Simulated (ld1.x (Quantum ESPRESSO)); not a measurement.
# Pseudopotential generation for Ir: PAW, PBE

Task: generate the file, and judge it by its errors in other configurations, its logarithmic derivatives, its ghosts and its cutoff.

The numbers are computed with ld1.x (Quantum ESPRESSO) 7.5 (PBE, scalar-relativistic, spin-unpolarised reference atom).

## (1) Settings

The settings as typed:

```json
{
  "element": "iridium (Ir, Z = 77)",
  "type": "PAW",
  "frozen core": "[Kr] 4d10 4f14",
  "valence charge": "17",
  "reference configuration": "5s2 5p6 5d7 6s1.5 6p0 (charge +0.5)",
  "partial waves": "5s (bound): rcut 1.35, rcutus 1.60 bohr; 6s (bound): rcut 1.35, rcutus 1.60 bohr; 5p (bound): rcut 1.50, rcutus 1.60 bohr; 6p (bound, empty): rcut 1.50, rcutus 1.60 bohr; 5d (bound): rcut 1.55, rcutus 1.65 bohr; 5d channel at 2.35 Ry: rcut 1.55, rcutus 1.65 bohr",
  "local potential": "all-electron potential smoothed inside 1.30 bohr (lloc = -2)",
  "core correction": "Bessel-smoothed model core, default radius (core density twice the valence density)",
  "augmentation charge": "BESSEL, radius 1.30 bohr"
}
```

An earlier all-electron run gives the scale for the radii.

All-electron outer shells of the reference configuration (PBE, scalar-relativistic, ld1.x):

| shell | level (eV) | outermost node (bohr) | outermost maximum (bohr) |
| --- | --- | --- | --- |
| 4d | -294.99 | 0.21 | 0.42 |
| 5s | -102.00 | 0.50 | 0.89 |
| 4f | -66.19 | – | 0.39 |
| 5p | -58.73 | 0.54 | 1.01 |
| 5d | -11.11 | 0.59 | 1.29 |
| 6s | -9.85 | 1.17 | 2.35 |
| 6p | -4.07 | 1.39 | 3.22 |

## (2) Generation

File Ir.in:

```
 &input
   title='Ir', zed=77., rel=1, dft='PBE', iswitch=3,
   config='[Xe] 4f14 5d7 6s1.5 6p0',
   nld=3, rlderiv=1.80, eminld=-9.0, emaxld=5.0, deld=0.04
 /
 &inputp
   pseudotype=3, lpaw=.true., tm=.true., lloc=-2, rcloc=1.30,
   nlcc=.true., new_core_ps=.true.,
   which_augfun='BESSEL', rmatch_augfun=1.30,
   file_pseudopw='Ir.UPF', file_wfcaegen='ae.wfc', file_wfcncgen='nc.wfc', file_beta='beta', file_chi='chi', file_wfcusgen='us.wfc'
 /
6
5S  1  0   2.00   0.00  1.35  1.60  0.0
6S  2  0   1.50   0.00  1.35  1.60  0.0
5P  2  1   6.00   0.00  1.50  1.60  0.0
6P  3  1   0.00   0.00  1.50  1.60  0.0
5D  3  2   7.00   0.00  1.55  1.65  0.0
5D  3  2   0.00   2.35  1.55  1.65  0.0
 &test
   configts(1)='5s2 5p6 5d7 6s1.5 6p0'
 /
```

On the command line:

```
$ ld1.x < Ir.in > Ir.out
```

The output, Ir.out (without the banner and most projector matrices):

```text
     Program LD1 v.7.5
     --------------------------- All-electron run ----------------------------

     Ir
     scalar relativistic calculation

     atomic number is 77.00
     dft =PBE   lsd =0 sic =0 latt =0  beta=0.20 tr2=1.0E-14
     Exchange-correlation= PBE
                           (   1   4   3   4   0   0   0)
     mesh =1277 r(mesh) = 100.10249 a.u. xmin = -7.00 dx = 0.01250
     1 Ry =  13.60569312 eV, c = 137.03599908

     n l     nl                  e(Ry)          e(Ha)          e(eV)
     1 0     1S 1( 2.00)     -5596.3910     -2798.1955    -76142.7782
     2 0     2S 1( 2.00)      -979.2251      -489.6125    -13323.0359
     2 1     2P 1( 6.00)      -850.6168      -425.3084    -11573.2310
     3 0     3S 1( 2.00)      -229.2594      -114.6297     -3119.2337
     3 1     3P 1( 6.00)      -191.6610       -95.8305     -2607.6807
     4 0     4S 1( 2.00)       -49.1406       -24.5703      -668.5920
     4 1     4P 1( 6.00)       -36.8122       -18.4061      -500.8551
     3 2     3D 1(10.00)      -150.3143       -75.1571     -2045.1300
     5 0     5S 1( 2.00)        -7.4967        -3.7483      -101.9973
     5 1     5P 1( 6.00)        -4.3164        -2.1582       -58.7275
     4 2     4D 1(10.00)       -21.6810       -10.8405      -294.9857
     4 3     4F 1(14.00)        -4.8649        -2.4325       -66.1908
     5 2     5D 1( 7.00)        -0.8163        -0.4081       -11.1060
     6 0     6S 1( 1.50)        -0.7240        -0.3620        -9.8504
     6 1     6P 1( 0.00)        -0.2993        -0.1497        -4.0724

     final scf error:  8.4E-15 reached in  24 iterations

     Etot =  -35654.812181 Ry,  -17827.406091 Ha, -485108.432895 eV

     Ekin =   39650.663685 Ry,   19825.331842 Ha,  539474.762217 eV
     Encl =  -88463.609922 Ry,  -44231.804961 Ha,-1203608.729149 eV
     Eh   =   13850.015180 Ry,    6925.007590 Ha,  188439.056289 eV
     Exc  =    -691.881124 Ry,    -345.940562 Ha,   -9413.522252 eV

     normalization and overlap integrals

     s(1S/1S) =  1.000000  <r> =   0.0174  <r2> =    0.0004  r(max) =   0.0108
     s(2S/2S) =  1.000000  <r> =   0.0736  <r2> =    0.0064  r(max) =   0.0620
     s(2P/2P) =  1.000000  <r> =   0.0662  <r2> =    0.0054  r(max) =   0.0514
     s(3S/3S) =  1.000000  <r> =   0.1904  <r2> =    0.0415  r(max) =   0.1749
     s(3P/3P) =  1.000000  <r> =   0.1913  <r2> =    0.0424  r(max) =   0.1749
     s(4S/4S) =  1.000000  <r> =   0.4233  <r2> =    0.2022  r(max) =   0.3990
     s(4P/4P) =  1.000000  <r> =   0.4505  <r2> =    0.2307  r(max) =   0.4195
     s(3D/3D) =  1.000000  <r> =   0.1733  <r2> =    0.0352  r(max) =   0.1414
     s(5S/5S) =  1.000000  <r> =   0.9779  <r2> =    1.0733  r(max) =   0.8880
     s(5P/5P) =  1.000000  <r> =   1.1339  <r2> =    1.4557  r(max) =   1.0062
     s(4D/4D) =  1.000000  <r> =   0.4784  <r2> =    0.2647  r(max) =   0.4247
     s(4F/4F) =  1.000000  <r> =   0.5352  <r2> =    0.3511  r(max) =   0.3940
     s(5D/5D) =  1.000000  <r> =   1.6946  <r2> =    3.4327  r(max) =   1.2920
     s(6S/6S) =  1.000000  <r> =   2.7926  <r2> =    8.8747  r(max) =   2.3542
     s(6P/6P) =  1.000000  <r> =   3.9891  <r2> =   18.3708  r(max) =   3.2178

     ------------------------ End of All-electron run ------------------------

     --------------------- Generating PAW atomic setup --------------------

      Generating local potential from pseudized AE potential:
      Matching radius rcloc =   1.3000
      Enforcing V''(0)=0 (lloc=-2)

      Local pseudo, rcloc= 1.292 Estimated cut-off energy=    19.06 Ry

      Computing core charge for nlcc:

       r > 0.77 : true rho core
      Core charge pseudized with two Bessel functions
      Integrated core pseudo-charge :  31.08
      Wfc-us  5S rcutus= 1.618  Estimated cut-off energy=    21.41 Ry
      Wfc-us  6S rcutus= 1.618  Estimated cut-off energy=    43.20 Ry
      Wfc-us  5P rcutus= 1.618  Estimated cut-off energy=    32.19 Ry
      Wfc-us  6P rcutus= 1.618  Estimated cut-off energy=    57.16 Ry
      Wfc-us  5D rcutus= 1.659  Estimated cut-off energy=    41.48 Ry
      Wfc-us  5D rcutus= 1.659  Estimated cut-off energy=    58.88 Ry

     Required augmentation: BESSEL   radius:    1.300000
     Suggested rho cutoff for augmentation:  58.01 Ry

     Estimated PAW energy = -872.798128 Ryd

     The PAW screened D coefficients
     9.63758     5.45705     0.00000     0.00000     0.00000     0.00000
     5.45705     2.54706     0.00000     0.00000     0.00000     0.00000
     0.00000     0.00000     1.81227     0.88149     0.00000     0.00000
     0.00000     0.00000     0.88149     0.23891     0.00000     0.00000
     0.00000     0.00000     0.00000     0.00000     0.27448     0.25595
     0.00000     0.00000     0.00000     0.00000     0.25595     0.22284

     The PAW descreened D coefficients (US)
     0.11725    -0.85607     0.00000     0.00000     0.00000     0.00000
    -0.85607    -1.22006     0.00000     0.00000     0.00000     0.00000
     0.00000     0.00000     0.08797    -0.56215     0.00000     0.00000
     0.00000     0.00000    -0.56215    -0.46494     0.00000     0.00000
     0.00000     0.00000     0.00000     0.00000     0.20184     0.14752
     0.00000     0.00000     0.00000     0.00000     0.14752     0.06002

     ------------------- End of pseudopotential generation -------------------

     [... the all-electron block is printed once more ...]


     Computing logarithmic derivative in   1.79942
     Computing logarithmic derivative in   1.79942
     Computing the partial wave expansion
     R is outside the sphere for l=    0 j= 0.00
     R is outside the sphere for l=    0 j= 0.00
     R is outside the sphere for l=    1 j= 0.00
     R is outside the sphere for l=    1 j= 0.00
     R is outside the sphere for l=    2 j= 0.00
     R is outside the sphere for l=    2 j= 0.00

     ---------------------- Testing the pseudopotential ----------------------

     Ir
     scalar relativistic calculation

     atomic number is 77.00   valence charge is 17.00
     dft = SLA  PW   PBX  PBC   lsd =0 sic =0 latt =0  beta=0.20 tr2=1.0E-14
     mesh =1277 r(mesh) = 100.10249 xmin = -7.00 dx = 0.01250

     n l     nl             e AE (Ry)        e PS (Ry)    De AE-PS (Ry)
     1 0     5S   1( 2.00)       -7.49666       -7.49658       -0.00008
     2 1     5P   1( 6.00)       -4.31639       -4.31633       -0.00006
     3 2     5D   1( 7.00)       -0.81628       -0.81625       -0.00003
     2 0     6S   1( 1.50)       -0.72399       -0.72398       -0.00001
     3 1     6P   1( 0.00)       -0.29931       -0.29930       -0.00001

     eps = 4.3E-15  iter =  6

     Etot =  -35654.812181 Ry,  -17827.406091 Ha, -485108.432895 eV
     Etotps =  -872.798143 Ry,    -436.399072 Ha,  -11875.023693 eV

     Ekin =     367.344799 Ry,     183.672399 Ha,    4997.980601 eV
     Encl =    -716.877626 Ry,    -358.438813 Ha,   -9753.616981 eV
     Ehrt =     168.616061 Ry,      84.308031 Ha,    2294.138387 eV
     Ecxc =    -691.881378 Ry,    -345.940689 Ha,   -9413.525700 eV
     (Ecc =    -132.702982 Ry,     -66.351491 Ha,   -1805.516044 eV)

     ---------------------- End of pseudopotential test ----------------------
```

Run time: 2.5 s. Hardware: 1 thread of Neoverse-V1, shared host. This counts the later configuration tests of the new file too.

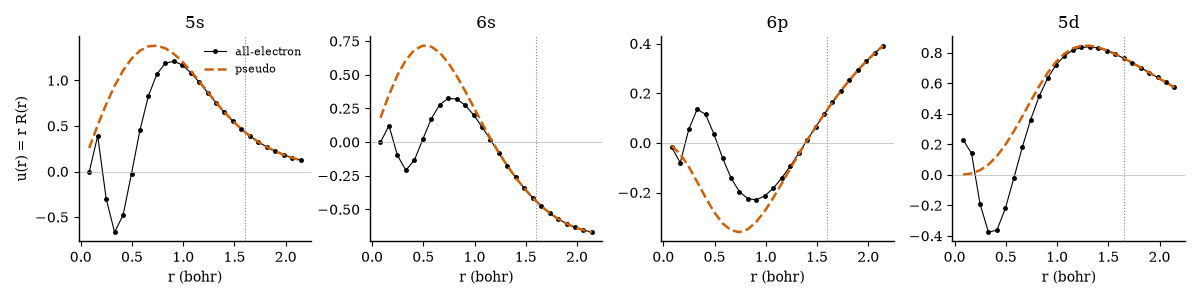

Bound waves of the atom and their pseudo partners (5s, 6s, 6p, 5d), with the matching radii dotted. The curves join 26 sampled radii, too few to resolve the innermost nodes.

(Part 1 of 2 ends here.)
